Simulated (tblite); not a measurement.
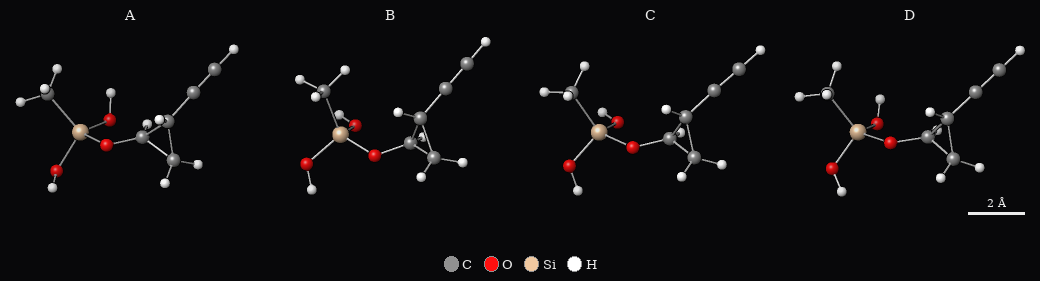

4 geometries from one relaxation of C$_{6}$H$_{10}$O$_{3}$Si, in shuffled order. A ball-and-stick model, seen at a tilt.

These are results of tblite 0.8.0, GFN2-xTB geometry optimisation, gas phase, not measurements. 

### Put them in the order of the run, from the start to the converged end.

A, D, C, B. They are steps 0, 42, 80, 148, at +29.0 kcal/mol, +3.39 kcal/mol, +0.87 kcal/mol relative to the last. After 148 geometry steps the energy has fallen by 29.0 kcal/mol. An H atom moves most after the best rigid fit: 1.65 Å. By element the largest moves are H 1.65 Å, O 0.91 Å, C 0.69 Å, Si 0.18 Å. Some distances before and after: O–Si 1.740 → 1.625 Å, O–Si 1.724 → 1.629 Å, C–C 1.481 → 1.425 Å, C–H 1.130 → 1.079 Å. Among the angles between lasting bonds that change: C–O–Si 107.0° → 126.5°, Si–O–H 109.1° → 119.6°, Si–O–H 112.1° → 120.2°. Among other motions, torsion angles change about O–Si by about 80°, C–O by about 55°, O–Si by about 55°. Cost: 1.5 s on 1 thread of Arm Neoverse V1 (shared host).
